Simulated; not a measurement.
# Sc3Hg: a trial structure relaxed, part 2 of 2

Aim: relax Sc3Hg from this start, TiAl3 (D0_22) type (I4/mmm, No. 139), and see where it ends.

DFT PBE, scalar-relativistic, plane waves, PAW. The steps go on from the part before.

### 3 Relaxing cell and atoms

The input, input.yaml:

```yaml
crystal:
  lattice:
    - [-2.1559134258, 2.1559134258, 4.8158066136]
    - [2.1559134258, -2.1559134258, 4.8158066136]
    - [2.1559134258, 2.1559134258, -4.8158066136]
  atoms:
    - { symbol: Sc, position: [0.5, 0.5, 0.0] }
    - { symbol: Sc, position: [0.25, 0.75, 0.5] }
    - { symbol: Sc, position: [0.75, 0.25, 0.5] }
    - { symbol: Hg, position: [0.0, 0.0, 0.0] }
basis:
  ecutwfc: 420
kpoints:
  mp_grid: { grid: [16, 16, 16] }
hamiltonian:
  xc: pbe
scf:
  occupations: { method: gaussian, width: 0.1 }
output:
  forces: true
  stress: true
  eigenvalues: true
  write_density: true
  write_potential: true
  elf: true
  volumetric_format: npy
relax:
  adjacent_minimum: "off"
  f_tol: 0.01
  max_steps: 80
  cell: { stress_tol: 0.05 }
```

Run with:

```bash
$ dft run input.yaml --threads 1 --pin off --max-ram 2560MiB --backend cpu --events-out ev --progress --plain --runs-dir out
```

Output:

```text
Warning: RAYON_NUM_THREADS=1 ignored (pool sized by the plan → 1); use --threads N
Engine: dft, x86_64-unknown-linux-gnu
Pseudopotentials: kind: paw
Pseudopotential: Sc, paw, valence charge 11, recommended cutoff 420 eV (normal), Sc.paw
Pseudopotential: Hg, paw, valence charge 20, recommended cutoff 420 eV (normal), Hg.paw
Functional definition: PBE
  parameter kappa = 0.804
  parameter beta = 0.06672455060314922
  exchange = pbe_x(kappa = kappa, mu = beta*pi^2/3)
  correlation = pbe_c(beta = beta)
Crystal: 4 atoms, lattice volume = 89.535 Å³
Basis set: ecut = 420 eV, 1737 PW (Γ), exchange–correlation on 80×80×80 points (8 copies of the dense FFT grid, shifted against one another)
Bands: 32, of which v1, the nominal top of the filled ones, is band 27 counted from 1 (26 counted from 0)
Symmetry: 16 space group operations
Space group: I4/mmm (ITA 139), of the structure as read, at distance tolerance 4.5e-5 Å
k-points: 349 of 4096
Non-local potential: Sc, projectors of the file, l = 0: 3, l = 1: 2, l = 2: 3, l = 3: 1
Non-local potential: Hg, projectors of the file, l = 0: 3, l = 1: 2, l = 2: 2, l = 3: 1
PAW form: soft (Blöchl's): semilocal exchange-correlation on the pseudo side does not see the compensation charge
PAW one-centre angular grid: Sc, 590 points (default); XC on 64 Gauss nodes
PAW one-centre angular grid: Hg, 590 points (default); XC on 64 Gauss nodes
Initial density: superposition of atomic densities (neutral atoms: chi_scale 0, normalization atom), corrected by the library's trained network
Initial wavefunctions: pseudopotential atomic-orbital guess
Functional: x = pbe(κ = 0.804, μ = 0.2195149727645171), c = pbe(β = 0.06672455060314922)
SCF iter   1: F=—  HF=-20221.556355 eV  |F-HF|=—  |Δ(HF+E_count)|=         —  Δρ=8.01e-3  dr2=1.29e-1  ethr=1.77e-3  ⟨swp⟩=4.0  Hψ=36982  notcnv=0
preconditioner: auto → Kerker (q_TF=auto, 2.500 Å⁻¹)  [metal: Δε(μ)=0.001 eV  Ē_g=5.460 eV  σ=0.100 eV  W_gap=0.01  n_scr=30 (ndim 8)  ℏωp=18.0 eV  f_vac=0.000  D(μ)=7.63/eV (n_scr^D=102)]
SCF iter   2: F=—  HF=-20221.542550 eV  |F-HF|=—  |Δ(HF+E_count)|=   1.38e-2  Δρ=3.42e-3  dr2=1.20e-2  ethr=2.43e-4  ⟨swp⟩=2.0  Hψ=15705  notcnv=0  defer=23
SCF iter   3: F=—  HF=-20221.541268 eV  |F-HF|=—  |Δ(HF+E_count)|=   1.28e-3  Δρ=1.82e-3  dr2=4.91e-3  ethr=2.26e-5  ⟨swp⟩=2.0  Hψ=13007  notcnv=0  defer=23
SCF iter   4: F=—  HF=-20221.540722 eV  |F-HF|=—  |Δ(HF+E_count)|=   5.46e-4  Δρ=3.83e-4  dr2=1.65e-4  ethr=9.26e-6  ⟨swp⟩=2.0  Hψ=12840  notcnv=0  defer=23
SCF iter   5: F=—  HF=-20221.540724 eV  |F-HF|=—  |Δ(HF+E_count)|=   1.65e-6  Δρ=9.34e-5  dr2=1.43e-5  ethr=3.12e-7  ⟨swp⟩=2.1  Hψ=12754  notcnv=0  defer=23
SCF iter   6: F=—  HF=-20221.540726 eV  |F-HF|=—  |Δ(HF+E_count)|=   2.67e-6  Δρ=2.67e-5  dr2=6.00e-7  ethr=2.69e-8  ⟨swp⟩=2.0  Hψ=13821  notcnv=0  defer=16
SCF iter   7: F=-20221.540726 eV  HF=-20221.540726 eV  |F-HF|=1.53e-8  |Δ(HF+E_count)|=   3.33e-8  Δρ=7.18e-6  dr2=5.86e-8  ethr=1.89e-10  ⟨swp⟩=9.6  Hψ=69139  notcnv=0
SCF 1 converged in 7 iterations: F = -20221.540726 eV  dr2 = 5.86e-8
relax step   1: F+E_penalty+E_count = -20221.54072625 eV  Δ(F+E_penalty+E_count) = +0.000e0 eV  max|allowed force component| = 4.770e-18 eV/Å  Δτ_max = 0.0000 Å  P = +0.728 GPa  Ω = 89.535 Å³  (7 SCF iters, dr2 threshold 1.00e-7 eV, accepted)
Crystal: 4 atoms, lattice volume = 91.072 Å³
Basis set: ecut = 420 eV, 1767 PW (Γ), exchange–correlation on 80×80×80 points (8 copies of the dense FFT grid, shifted against one another)
Initial density: handed on by an earlier stage of this run
Initial wavefunctions: those handed on with the density
iter 1 solved again at ethr=3.52e-5 eV; its pass at ethr=3.10e-3 eV (dr2=1.86e-2 eV) is discarded
SCF iter   1: F=—  HF=-20221.553449 eV  |F-HF|=—  |Δ(HF+E_count)|=         —  Δρ=2.61e-3  dr2=1.89e-2  ethr=3.52e-5  ⟨swp⟩=1.0  Hψ=58488  notcnv=0
preconditioner: auto → Kerker (q_TF=auto, 2.493 Å⁻¹)  [metal: Δε(μ)=0.001 eV  Ē_g=5.417 eV  σ=0.100 eV  W_gap=0.00  n_scr=30 (ndim 8)  ℏωp=17.8 eV  f_vac=0.000  D(μ)=8.16/eV (n_scr^D=102)]
SCF iter   2: F=—  HF=-20221.550395 eV  |F-HF|=—  |Δ(HF+E_count)|=   3.05e-3  Δρ=1.22e-3  dr2=3.62e-3  ethr=3.52e-5  ⟨swp⟩=2.0  Hψ=12401  notcnv=0
SCF iter   3: F=—  HF=-20221.549690 eV  |F-HF|=—  |Δ(HF+E_count)|=   7.05e-4  Δρ=6.48e-4  dr2=8.84e-4  ethr=6.83e-6  ⟨swp⟩=2.0  Hψ=14802  notcnv=0
SCF iter   4: F=—  HF=-20221.549549 eV  |F-HF|=—  |Δ(HF+E_count)|=   1.41e-4  Δρ=2.49e-4  dr2=8.21e-5  ethr=1.67e-6  ⟨swp⟩=2.0  Hψ=13076  notcnv=0
SCF iter   5: F=—  HF=-20221.549531 eV  |F-HF|=—  |Δ(HF+E_count)|=   1.83e-5  Δρ=4.94e-5  dr2=2.03e-6  ethr=1.55e-7  ⟨swp⟩=2.0  Hψ=13256  notcnv=0
SCF iter   6: F=-20221.549531 eV  HF=-20221.549531 eV  |F-HF|=2.93e-8  |Δ(HF+E_count)|=   7.38e-8  Δρ=1.16e-5  dr2=1.20e-7  ethr=7.55e-10  ⟨swp⟩=10.0  Hψ=74717  notcnv=0
the search or the solves at the SCF's close seem to have found levels that the self-consistency loop had missed (the run counts 1). By its estimate they hold under 1e-12 electrons; where the run keeps them, the occupations were computed again with them
SCF 2 converged in 6 iterations: F = -20221.549531 eV  dr2 = 1.20e-7
relax step   2: F+E_penalty+E_count = -20221.54953087 eV  Δ(F+E_penalty+E_count) = -8.805e-3 eV  max|allowed force component| = 3.253e-18 eV/Å  Δτ_max = 0.0000 Å  P = -0.384 GPa  Ω = 91.072 Å³  energy of the carried Pulay correction = -3.307e-4 eV  (6 SCF iters, dr2 threshold 4.00e-7 eV, accepted)
Crystal: 4 atoms, lattice volume = 90.719 Å³
Basis set: ecut = 420 eV, 1807 PW (Γ), exchange–correlation on 80×80×80 points (8 copies of the dense FFT grid, shifted against one another)
iter 1 solved again at ethr=1.84e-6 eV; its pass at ethr=3.10e-3 eV (dr2=9.73e-4 eV) is discarded
SCF iter   1: F=—  HF=-20221.552948 eV  |F-HF|=—  |Δ(HF+E_count)|=         —  Δρ=8.99e-4  dr2=9.44e-4  ethr=1.84e-6  ⟨swp⟩=2.0  Hψ=64958  notcnv=0
preconditioner: auto → Kerker (q_TF=auto, 2.495 Å⁻¹)  [metal: Δε(μ)=0.001 eV  Ē_g=5.340 eV  σ=0.100 eV  W_gap=0.00  n_scr=30 (ndim 8)  ℏωp=17.9 eV  f_vac=0.000  D(μ)=8.30/eV (n_scr^D=106)]
SCF iter   2: F=—  HF=-20221.552833 eV  |F-HF|=—  |Δ(HF+E_count)|=   1.15e-4  Δρ=5.05e-4  dr2=2.34e-4  ethr=1.78e-6  ⟨swp⟩=2.0  Hψ=12332  notcnv=0
SCF iter   3: F=—  HF=-20221.552804 eV  |F-HF|=—  |Δ(HF+E_count)|=   2.88e-5  Δρ=2.48e-4  dr2=8.13e-5  ethr=4.42e-7  ⟨swp⟩=2.1  Hψ=14266  notcnv=0
SCF iter   4: F=—  HF=-20221.552799 eV  |F-HF|=—  |Δ(HF+E_count)|=   5.54e-6  Δρ=7.92e-5  dr2=8.39e-6  ethr=1.53e-7  ⟨swp⟩=2.0  Hψ=12664  notcnv=0
SCF iter   5: F=-20221.552798 eV  HF=-20221.552798 eV  |F-HF|=1.19e-7  |Δ(HF+E_count)|=   5.51e-7  Δρ=1.87e-5  dr2=3.80e-7  ethr=7.55e-10  ⟨swp⟩=7.3  Hψ=70474  notcnv=0
SCF 3 converged in 5 iterations: F = -20221.552798 eV  dr2 = 3.80e-7
relax step   3: F+E_penalty+E_count = -20221.55279822 eV  Δ(F+E_penalty+E_count) = -3.267e-3 eV  max|allowed force component| = 4.337e-18 eV/Å  Δτ_max = 0.0000 Å  P = -0.180 GPa  Ω = 90.719 Å³  energy of the carried Pulay correction = -2.575e-4 eV  (5 SCF iters, dr2 threshold 4.00e-7 eV, accepted)
Crystal: 4 atoms, lattice volume = 90.423 Å³
iter 1 solved again at ethr=7.78e-7 eV; its pass at ethr=3.10e-3 eV (dr2=4.12e-4 eV) is discarded
SCF iter   1: F=—  HF=-20221.553448 eV  |F-HF|=—  |Δ(HF+E_count)|=         —  Δρ=5.70e-4  dr2=4.00e-4  ethr=7.78e-7  ⟨swp⟩=2.0  Hψ=64973  notcnv=0
preconditioner: auto → Kerker (q_TF=auto, 2.496 Å⁻¹)  [metal: Δε(μ)=0.001 eV  Ē_g=5.350 eV  σ=0.100 eV  W_gap=0.00  n_scr=30 (ndim 8)  ℏωp=17.9 eV  f_vac=0.000  D(μ)=8.27/eV (n_scr^D=106)]
SCF iter   2: F=—  HF=-20221.553387 eV  |F-HF|=—  |Δ(HF+E_count)|=   6.13e-5  Δρ=2.96e-4  dr2=8.79e-5  ethr=7.54e-7  ⟨swp⟩=2.0  Hψ=14490  notcnv=0
SCF iter   3: F=—  HF=-20221.553371 eV  |F-HF|=—  |Δ(HF+E_count)|=   1.63e-5  Δρ=1.32e-4  dr2=2.00e-5  ethr=1.66e-7  ⟨swp⟩=2.0  Hψ=14725  notcnv=0
SCF iter   4: F=—  HF=-20221.553370 eV  |F-HF|=—  |Δ(HF+E_count)|=   7.37e-7  Δρ=6.00e-5  dr2=5.16e-6  ethr=3.76e-8  ⟨swp⟩=2.0  Hψ=12976  notcnv=0
SCF iter   5: F=-20221.553369 eV  HF=-20221.553369 eV  |F-HF|=6.54e-8  |Δ(HF+E_count)|=   3.43e-7  Δρ=1.32e-5  dr2=2.07e-7  ethr=5.45e-10  ⟨swp⟩=6.8  Hψ=68416  notcnv=0
SCF 4 converged in 5 iterations: F = -20221.553369 eV  dr2 = 2.07e-7
relax step   4: F+E_penalty+E_count = -20221.55336936 eV  Δ(F+E_penalty+E_count) = -5.711e-4 eV  max|allowed force component| = 2.602e-18 eV/Å  Δτ_max = 0.0000 Å  P = +0.006 GPa  Ω = 90.423 Å³  energy of the carried Pulay correction = -1.955e-4 eV  (5 SCF iters, dr2 threshold 2.89e-7 eV, accepted)
Initial wavefunctions: pseudopotential atomic-orbital guess (no wavefunctions were taken with the density)
iter 1 solved again at ethr=1.53e-7 eV; its pass at ethr=3.10e-3 eV (dr2=8.09e-5 eV) is discarded
SCF iter   1: F=—  HF=-20221.553481 eV  |F-HF|=—  |Δ(HF+E_count)|=         —  Δρ=1.50e-4  dr2=9.07e-7  ethr=1.53e-7  ⟨swp⟩=3.2  Hψ=63763  notcnv=0
preconditioner: auto → Kerker (q_TF=auto, 2.496 Å⁻¹)  [metal: Δε(μ)=0.000 eV  Ē_g=5.360 eV  σ=0.100 eV  W_gap=0.00  n_scr=30 (ndim 8)  ℏωp=17.9 eV  f_vac=0.000  D(μ)=8.26/eV (n_scr^D=106)]
SCF iter   2: F=—  HF=-20221.553541 eV  |F-HF|=—  |Δ(HF+E_count)|=   5.97e-5  Δρ=7.64e-5  dr2=2.53e-7  ethr=1.71e-9  ⟨swp⟩=2.1  Hψ=13258  notcnv=0
SCF iter   3: F=—  HF=-20221.553562 eV  |F-HF|=—  |Δ(HF+E_count)|=   2.05e-5  Δρ=5.98e-6  dr2=5.28e-8  ethr=4.77e-10  ⟨swp⟩=2.1  Hψ=15024  notcnv=0
SCF iter   4: F=—  HF=-20221.553562 eV  |F-HF|=—  |Δ(HF+E_count)|=   1.18e-9  Δρ=2.27e-6  dr2=3.32e-9  ethr=9.97e-11  ⟨swp⟩=2.0  Hψ=12776  notcnv=0
SCF iter   5: F=—  HF=-20221.553562 eV  |F-HF|=—  |Δ(HF+E_count)|=   6.24e-9  Δρ=8.19e-7  dr2=4.86e-10  ethr=6.26e-12  ⟨swp⟩=2.1  Hψ=17511  notcnv=0
SCF iter   6: F=-20221.553562 eV  HF=-20221.553562 eV  |F-HF|=1.09e-11  |Δ(HF+E_count)|=  9.53e-10  Δρ=1.07e-7  dr2=8.08e-12  ethr=1.00e-12  ⟨swp⟩=4.1  Hψ=49582  notcnv=0
SCF 5 converged in 6 iterations: F = -20221.553562 eV  dr2 = 8.08e-12
relax step   5: F+E_penalty+E_count = -20221.55356175 eV  Δ(F+E_penalty+E_count) = -1.924e-4 eV  max|allowed force component| = 2.168e-18 eV/Å  Δτ_max = 0.0000 Å  P = +0.004 GPa  Ω = 90.423 Å³  stress off target by 1.03e-2 GPa  SCF on the basis re-selected at this cell (its energy is not comparable with the rows above)  (6 SCF iters)
basis re-selected at this cell: Δ(F+E_penalty+E_count) = -1.924e-4 eV, ΔP = -0.002 GPa vs the last step (what re-selecting the basis moved, of the pressure what is left beyond the Pulay correction that the steps carried, after the strain that the cell walked since its last selection, with what the two solves' SCF thresholds leave and, on support functions, any second-order correction that the steps lacked; it is no measure of the basis error at this ecutwfc). This SCF's stress stands 1.03e-2 GPa from its target on what of the cell is left free (relax.cell.stress_tol is 5.00e-2 GPa) and its largest allowed force component is 2.17e-18 eV/Å (relax.f_tol is 1.00e-2 eV/Å): within both
SCF converged after 6 iterations
Free energy (F): -20221.553562 eV
Harris-Foulkes:  -20221.553562 eV  (|F-HF|=1.09e-11)
Internal energy: -20221.512240 eV  (E = F + TS)
E sigma→0 (E₀):  -20221.532901 eV
Entropy (-TS):   -0.041321 eV (-10.330 meV/atom)
Fermi energy:    11.758620 eV
--- Per-component energies (eV) ---
  E_band       = -882.865917
  E_kinetic    = 1385.976855
  E_local      = -5243.929119  (includes V_loc(G=0)·N_el)
  E_nonlocal   = 318.752245
  E_hartree    = 2047.063974
  E_xc         = -535.040738
  E_vxc        = -652.025915  (∫ρ·V_xc dr)
  E_paw        = -12808.478746  (= ΣΔE_a)
  E_vpaw       = -785.768908  (= ΣTr[D̂ρ^β])
  E_aug_tail   = 0.000937  (compensation charges beyond the density's cutoff)
  E_ewald      = -5385.857648
  E_smearing   = -0.041321  (= −TS)
  E_closure    = -0.000000  (closes the sum)
  Σ components = -20221.553562   (vs F -20221.553562, Δ=0.00e0)
--- Forces (eV/Å), atoms counted from 1 ---
  atom   1  Sc     0.00000000     0.00000000     0.00000000
  atom   2  Sc     0.00000000    -0.00000000     0.00000000
  atom   3  Sc     0.00000000    -0.00000000     0.00000000
  atom   4  Hg     0.00000000     0.00000000    -0.00000000
  max |Σ_I F_I| component: 8.67e-18 eV/Å
--- Stress (GPa, compression-positive) ---
        0.000544       0.000000       0.000000
        0.000000       0.000544      -0.000000
       -0.000000       0.000000       0.010258
  P = ⅓ Tr σ = 0.0038 GPa (0.038 kbar)
--- Band table (eV; the first three rows and the last of 349) ---
  k-point 0: bands = ["-103.3847", "-51.7768", "-51.7768", "-51.7763", "-37.7947", "-37.7237", "-37.6969", "-16.5460", "-16.5375", "-16.5375", "-16.4021", "-16.4021", "-16.3142", "-16.2255", "-16.2255", "-16.2150", "4.6406", "4.6567", "4.7080", "4.7996", "4.7996", "4.8269", "10.3360", "10.5059", "11.5325", "11.5325", "11.7474", "12.5674", "12.7539", "12.7539", "12.8371", "13.9985"]
  k-point 1: bands = ["-103.3847", "-51.7768", "-51.7768", "-51.7763", "-37.7931", "-37.7238", "-37.6983", "-16.5593", "-16.5254", "-16.5231", "-16.4084", "-16.4033", "-16.3096", "-16.2383", "-16.2244", "-16.2163", "4.6701", "4.6711", "4.7145", "4.7942", "4.8001", "4.8710", "10.3465", "10.5385", "11.3780", "11.5279", "11.8073", "12.4550", "12.6886", "12.7785", "12.8452", "14.0592"]
  k-point 2: bands = ["-103.3847", "-51.7768", "-51.7768", "-51.7763", "-37.7887", "-37.7241", "-37.7022", "-16.5760", "-16.5029", "-16.4908", "-16.4240", "-16.4071", "-16.2985", "-16.2739", "-16.2214", "-16.2206", "4.6993", "4.7081", "4.7465", "4.7789", "4.8010", "5.0435", "10.3060", "10.6313", "11.1332", "11.5068", "11.8998", "12.2667", "12.5093", "12.7482", "12.8851", "14.1693"]
  k-point 348: bands = ["-103.3847", "-51.7768", "-51.7768", "-51.7763", "-37.7698", "-37.7486", "-37.6970", "-16.5771", "-16.5771", "-16.3943", "-16.3763", "-16.3449", "-16.3449", "-16.3100", "-16.2420", "-16.2420", "4.5853", "4.6592", "4.7256", "4.7578", "4.7578", "5.9034", "7.9079", "10.3087", "11.7935", "11.8886", "11.8886", "11.9795", "12.9548", "13.3811", "13.3811", "14.1373"]
--- Relaxed structure (4 steps of the walk, 4 accepted, 1 SCFs on fresh bases) ---
  F+E_penalty+E_count = -20221.55356175 eV   max|allowed force component| = 2.168e-18 eV/Å   (the final SCF, on the basis selected at the relaxed cell)
  cell:  # Å, volume = 90.4232 Å³
    - [-2.193354462374543, 2.193354462374543, 4.698964192168661]
    - [2.193354462374543, -2.193354462374543, 4.698964192168661]
    - [2.193354462374543, 2.193354462374543, -4.698964192168661]
  atoms:
    - { symbol: Sc, position: [0.49999999999999994, 0.49999999999999994, 8.603895179740029e-35] }
    - { symbol: Sc, position: [0.24999999999999992, 0.7500000000000001, 0.5000000000000001] }
    - { symbol: Sc, position: [0.7500000000000001, 0.24999999999999992, 0.5000000000000001] }
    - { symbol: Hg, position: [-3.3843038458955793e-35, -2.5438248560496868e-34, -2.4409389759277853e-34] }
```

Wall time 4.4 min (1 thread of Intel Xeon 6975P-C (Granite Rapids), shared host); peak memory 0.98 GiB.

Relaxation path:

| step | E - E(step 1) (eV/cell) | largest force component (eV/Å) | pressure (GPa) | volume (Å³) |
| --- | --- | --- | --- | --- |
| 1 | 0.0000 | 0.0000 | 0.73 | 89.53 |
| 2 | -0.0088 | 0.0000 | -0.38 | 91.07 |
| 3 | -0.0121 | 0.0000 | -0.18 | 90.72 |
| 4 | -0.0126 | 0.0000 | 0.01 | 90.42 |
| 5 | -0.0128 | 0.0000 | 0.00 | 90.42 |

Step 1 is the start. Step 5 repeats the geometry before it on a plane-wave basis chosen anew for that cell, so its energy need not be comparable with the rows above.

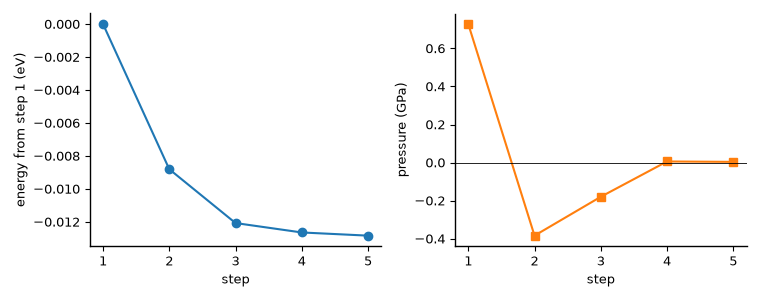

Energy and pressure along the relaxation.

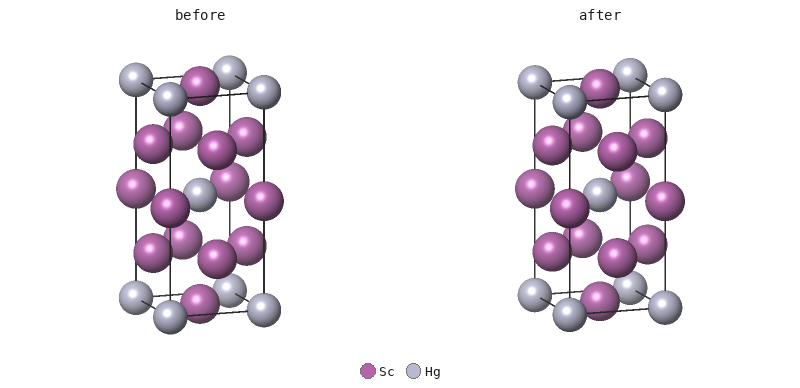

Before and after, at one scale.

Lengths and angles in the start's conventional setting:

|  | before | after | change |
| --- | --- | --- | --- |
| a (Å) | 4.312 | 4.387 | +1.7 % |
| b (Å) | 4.312 | 4.387 | +1.7 % |
| c (Å) | 9.632 | 9.398 | -2.4 % |
| volume (Å³/atom) | 22.38 | 22.61 | +1.0 % |
| shortest distance (Å) | 3.049 | 3.102 | +1.7 % |
| space group (0.01 Å) | I4/mmm | I4/mmm | same |

The run keeps the 16 symmetry operations of the start, so it could not have lowered the symmetry.

Axes a, b and c in the maps are those of this run's conventional cell (a, b, c = 4.387, 4.387, 9.398 Å).

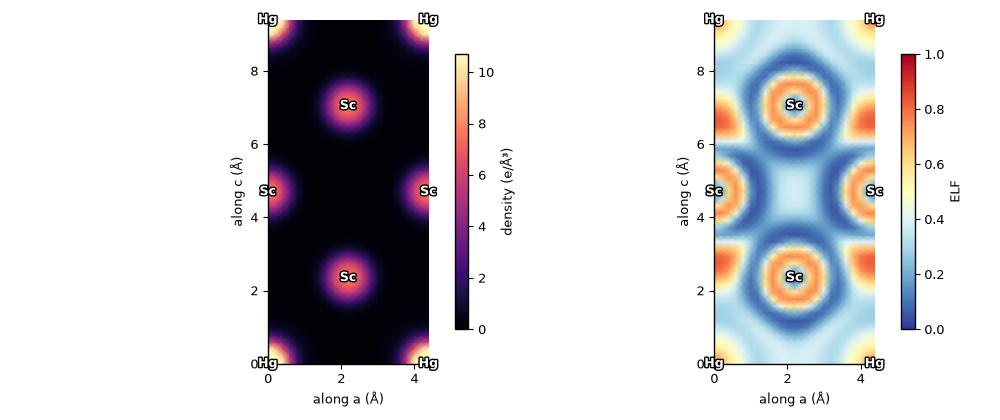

Density (left) and ELF (right) in a lattice plane of the grid's cell (edges 4.39 and 9.40 Å, at 0.000 of the third edge), which holds Sc and Hg. Only atoms in the plane are labelled; the density scale stops at 10.70 e/Å³. Both are smooth fields of the valence electrons: close to the nuclei they are not physical.

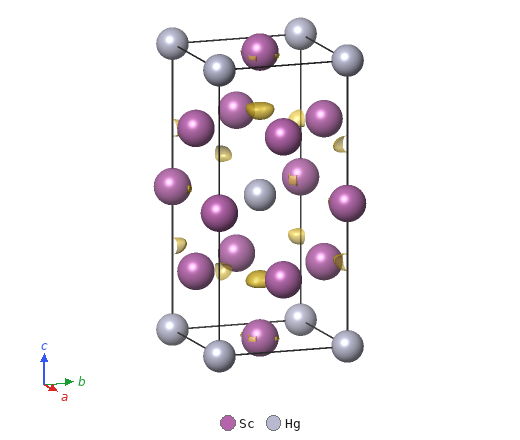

Surface of ELF = 0.77, drawn in one cell.

Maxima of ELF outside the ion cores: 0.83 between the atoms, 2.0 Å from Sc.

### 4 Results

What follows sums up all 2 parts. Changes of volume or cell count from the first structure of part 1.

Formation energies count from the elements, computed with the same settings in runs not shown here.

| quantity | value |
| --- | --- |
| cell (conventional) | a = 4.387 Å, b = 4.387 Å, c = 9.398 Å, α = 90.00°, β = 90.00°, γ = 90.00° |
| space group | I4/mmm (No. 139) |
| volume | 22.61 Å³/atom |
| gap on the mesh | none (metal) |
| formation energy from the elements | -0.165 eV/atom |

**Reading.** The space group stayed I4/mmm, and from the first guess the volume went from 22.38 to 22.61 Å³/atom. With -0.16 eV/atom it lies under the elements, which doesn't yet make it stable against other compounds of them. Spin-orbit coupling is left out for Hg.
